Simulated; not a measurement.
**What a change does: single-point calculation on Si₃N₄**

System: Si₃N₄ (P-43m, 7 atoms in the cell).
Method of run A: Kohn-Sham DFT of a periodic cell, PBE, built-in PAW, no spin polarisation.

The structure was built on a prototype by a generator; it need not be a known phase. Text and figures count atoms from 1; the logs count them from 0 in places.

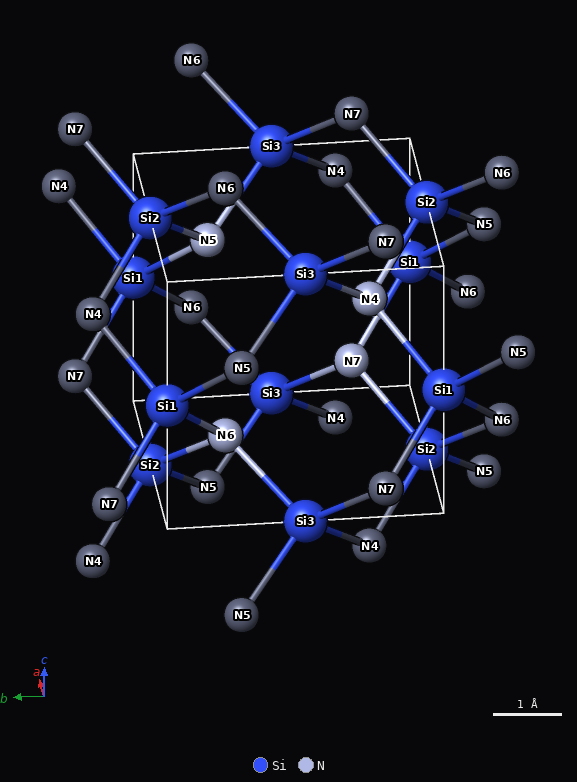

The input geometry (ball-and-stick view of the cell of the calculation, seen at an oblique angle; neighbours outside the cell are drawn fainter; atoms are numbered from 1 in the order of the input). An atom can appear more than once, as a periodic image. Near neighbours in the periodic cell (some may lie outside the picture): Si has 4 N at 1.77 Å; N has 3 Si at 1.77 Å.

### The input, run A
```yaml
crystal:
  lattice:
    - [4.13078, 0.0, 0.0]
    - [0.0, 4.13078, 0.0]
    - [0.0, 0.0, 4.13078]
  atoms:
    - { symbol: Si, position: [0.0, 0.0, 0.5] }
    - { symbol: Si, position: [0.5, 0.0, 0.0] }
    - { symbol: Si, position: [0.0, 0.5, 0.0] }
    - { symbol: "N", position: [0.23952, 0.23952, 0.76048] }
    - { symbol: "N", position: [0.76048, 0.76048, 0.76048] }
    - { symbol: "N", position: [0.23952, 0.76048, 0.23952] }
    - { symbol: "N", position: [0.76048, 0.23952, 0.23952] }
hamiltonian:
  xc: pbe
  pseudopotentials: { kind: paw }
kpoints:
  mp_grid: { grid: [11, 11, 11] }
scf:
  occupations: { method: fermi_dirac, width: 0.05 }
output:
  forces: true
  stress: true
  eigenvalues: true
  write_density: true
  write_potential: true
  elf: true
  volumetric_format: npy
```

Launched with:
```bash
dft run input.yaml --threads 4 --pin off --max-ram 11264MiB --backend cpu --events-out ev --progress --plain --runs-dir out
```

Hardware: 4 threads of Arm Neoverse V1, 24 GiB of memory available, shared host.

### Output, shortened to warnings, some set-up lines, iterations and results (run A)
```
Basis set: ecut = 420 eV, 1357 PW (Γ), exchange–correlation on 60×60×60 points (8 copies of the dense FFT grid, shifted against one another)
Symmetry: 24 space group operations
k-points: 56 of 1331 (time reversal used)
Initial density: superposition of atomic densities (neutral atoms: chi_scale 0, normalization atom), corrected by the library's trained network
[...]
SCF iter   1: F=—  HF=-3449.200331 eV  |F-HF|=—  |Δ(HF+E_count)|=         —  Δρ=2.25e-3  dr2=1.78e-3  ethr=1.77e-3  ⟨swp⟩=6.9  Hψ=7613  notcnv=0
SCF iter   2: F=—  HF=-3449.201539 eV  |F-HF|=—  |Δ(HF+E_count)|=   1.21e-3  Δρ=1.29e-3  dr2=6.45e-4  ethr=5.57e-6  ⟨swp⟩=2.5  Hψ=2769  notcnv=0  defer=1
SCF iter   3: F=—  HF=-3449.202047 eV  |F-HF|=—  |Δ(HF+E_count)|=   5.08e-4  Δρ=4.45e-4  dr2=9.44e-5  ethr=2.02e-6  ⟨swp⟩=2.4  Hψ=2000  notcnv=0  defer=1
SCF iter   4: F=—  HF=-3449.202197 eV  |F-HF|=—  |Δ(HF+E_count)|=   1.50e-4  Δρ=1.25e-4  dr2=6.69e-6  ethr=2.95e-7  ⟨swp⟩=2.0  Hψ=1836  notcnv=0  defer=1
SCF iter   5: F=—  HF=-3449.202199 eV  |F-HF|=—  |Δ(HF+E_count)|=   1.82e-6  Δρ=2.52e-5  dr2=4.64e-7  ethr=2.09e-8  ⟨swp⟩=2.6  Hψ=1861  notcnv=0  defer=1
SCF iter   6: F=-3449.202199 eV  HF=-3449.202199 eV  |F-HF|=3.17e-8  |Δ(HF+E_count)|=   3.71e-7  Δρ=1.10e-5  dr2=7.44e-8  ethr=3.13e-10  ⟨swp⟩=14.2  Hψ=9839  notcnv=0
SCF 1 converged in 6 iterations: F = -3449.202199 eV  dr2 = 7.44e-8
SCF converged after 6 iterations
Free energy (F): -3449.202199 eV
Harris-Foulkes:  -3449.202199 eV  (|F-HF|=3.17e-8)
Internal energy: -3449.202199 eV  (E = F + TS)
E sigma→0 (E₀):  -3449.202199 eV
Fermi energy:    9.828224 eV
--- Per-component energies (eV) ---
  E_band       = 50.031857
  E_kinetic    = 670.848947
  E_local      = -931.756414  (includes V_loc(G=0)·N_el)
  E_nonlocal   = 254.173098
  E_hartree    = 298.751939
  E_xc         = -412.577307
  E_vxc        = -454.892361  (∫ρ·V_xc dr)
  E_paw        = -2049.136859  (= ΣΔE_a)
  E_vpaw       = -85.848087  (= ΣTr[D̂ρ^β])
  E_aug_tail   = 0.000415  (compensation charges beyond the density's cutoff)
  E_ewald      = -1279.506018
  E_smearing   = -0.000000  (= −TS)
  E_closure    = -0.000000  (closes the sum)
  Σ components = -3449.202199   (vs F -3449.202199, Δ=0.00e0)
--- Forces (eV/Å), atoms counted from 1 ---
  atom   1  Si    -0.00000000    -0.00000000     0.00000000
  atom   2  Si    -0.00000000     0.00000000     0.00000000
  atom   3  Si    -0.00000000     0.00000000    -0.00000000
  atom   4  N      0.00025514     0.00025514    -0.00025514
  atom   5  N     -0.00025514    -0.00025514    -0.00025514
  atom   6  N      0.00025514    -0.00025514     0.00025514
  atom   7  N     -0.00025514     0.00025514     0.00025514
  max |Σ_I F_I| component: 4.54e-16 eV/Å
--- Stress (GPa, compression-positive) ---
        0.017497      -0.000000       0.000000
        0.000000       0.017497      -0.000000
        0.000000       0.000000       0.017497
  P = ⅓ Tr σ = 0.0175 GPa (0.175 kbar)
```

The input of run B differs as follows (lines with − go, lines with + come):
```diff
-  mp_grid: { grid: [11, 11, 11] }
+  mp_grid: { grid: [7, 7, 7] }
+basis:
+  ecutwfc: "600 eV"
-  write_density: true
-  write_potential: true
-  elf: true
-  volumetric_format: npy
```

Predict how the results change.

The free energy of run B is 2.6 meV per atom lower, the joint effect of these numerical settings, which can't be told apart here. The number of SCF iterations is the same. The irreducible k-points go from 56 to 20. The plane waves at Γ go from 1357 to 2373.

### Output, shortened to warnings, some set-up lines, iterations and results (run B)
```
Basis set: ecut = 600 eV, 2373 PW (Γ), exchange–correlation on 72×72×72 points (8 copies of the dense FFT grid, shifted against one another)
Symmetry: 24 space group operations
k-points: 20 of 343 (time reversal used)
Initial density: superposition of atomic densities (neutral atoms: chi_scale 0, normalization atom), corrected by the library's trained network
[...]
SCF iter   1: F=—  HF=-3449.218635 eV  |F-HF|=—  |Δ(HF+E_count)|=         —  Δρ=2.40e-3  dr2=1.94e-3  ethr=1.77e-3  ⟨swp⟩=6.8  Hψ=2708  notcnv=0
SCF iter   2: F=—  HF=-3449.219841 eV  |F-HF|=—  |Δ(HF+E_count)|=   1.21e-3  Δρ=1.33e-3  dr2=6.81e-4  ethr=6.05e-6  ⟨swp⟩=2.4  Hψ=971  notcnv=0
SCF iter   3: F=—  HF=-3449.220289 eV  |F-HF|=—  |Δ(HF+E_count)|=   4.48e-4  Δρ=5.19e-4  dr2=1.15e-4  ethr=2.13e-6  ⟨swp⟩=3.0  Hψ=704  notcnv=0
SCF iter   4: F=—  HF=-3449.220368 eV  |F-HF|=—  |Δ(HF+E_count)|=   7.85e-5  Δρ=1.09e-4  dr2=5.27e-6  ethr=3.59e-7  ⟨swp⟩=2.0  Hψ=658  notcnv=0
SCF iter   5: F=—  HF=-3449.220446 eV  |F-HF|=—  |Δ(HF+E_count)|=   7.79e-5  Δρ=2.03e-5  dr2=3.02e-7  ethr=1.65e-8  ⟨swp⟩=2.6  Hψ=686  notcnv=0
SCF iter   6: F=-3449.220446 eV  HF=-3449.220446 eV  |F-HF|=6.98e-9  |Δ(HF+E_count)|=   1.85e-7  Δρ=7.99e-6  dr2=4.17e-8  ethr=3.13e-10  ⟨swp⟩=10.1  Hψ=2263  notcnv=0
SCF 1 converged in 6 iterations: F = -3449.220446 eV  dr2 = 4.17e-8
SCF converged after 6 iterations
Free energy (F): -3449.220446 eV
Harris-Foulkes:  -3449.220446 eV  (|F-HF|=6.98e-9)
Internal energy: -3449.220446 eV  (E = F + TS)
E sigma→0 (E₀):  -3449.220446 eV
Fermi energy:    9.806873 eV
--- Per-component energies (eV) ---
  E_band       = 50.040724
  E_kinetic    = 670.547373
  E_local      = -931.789312  (includes V_loc(G=0)·N_el)
  E_nonlocal   = 254.491546
  E_hartree    = 298.758158
  E_xc         = -412.493995
  E_vxc        = -454.785258  (∫ρ·V_xc dr)
  E_paw        = -2049.228250  (= ΣΔE_a)
  E_vpaw       = -85.942055  (= ΣTr[D̂ρ^β])
  E_aug_tail   = 0.000054  (compensation charges beyond the density's cutoff)
  E_ewald      = -1279.506018
  E_smearing   = -0.000000  (= −TS)
  E_closure    = -0.000000  (closes the sum)
  Σ components = -3449.220446   (vs F -3449.220446, Δ=0.00e0)
--- Forces (eV/Å), atoms counted from 1 ---
  atom   1  Si    -0.00000000     0.00000000     0.00000000
  atom   2  Si    -0.00000000     0.00000000     0.00000000
  atom   3  Si    -0.00000000     0.00000000    -0.00000000
  atom   4  N      0.00032442     0.00032442    -0.00032442
  atom   5  N     -0.00032442    -0.00032442    -0.00032442
  atom   6  N      0.00032442    -0.00032442     0.00032442
  atom   7  N     -0.00032442     0.00032442     0.00032442
  max |Σ_I F_I| component: 3.22e-16 eV/Å
--- Stress (GPa, compression-positive) ---
        0.029525      -0.000000      -0.000000
       -0.000000       0.029525      -0.000000
       -0.000000      -0.000000       0.029525
  P = ⅓ Tr σ = 0.0295 GPa (0.295 kbar)
```

### The two runs side by side

| quantity | run A | run B |
| --- | --- | --- |
| outcome | converged | converged |
| free energy per atom (eV) | −492.7432 | −492.7458 |
| gap on the mesh (eV) | 2.74 | 2.75 |
| pressure (GPa) | 0.02 | 0.03 |
| largest force (eV/Å) | 0.000 | 0.001 |
| SCF iterations | 6 | 6 |
| irreducible k-points | 56 | 20 |
| plane waves at Γ | 1357 | 2373 |
| wall time (shared host) | 3.3 s | 1.5 s |
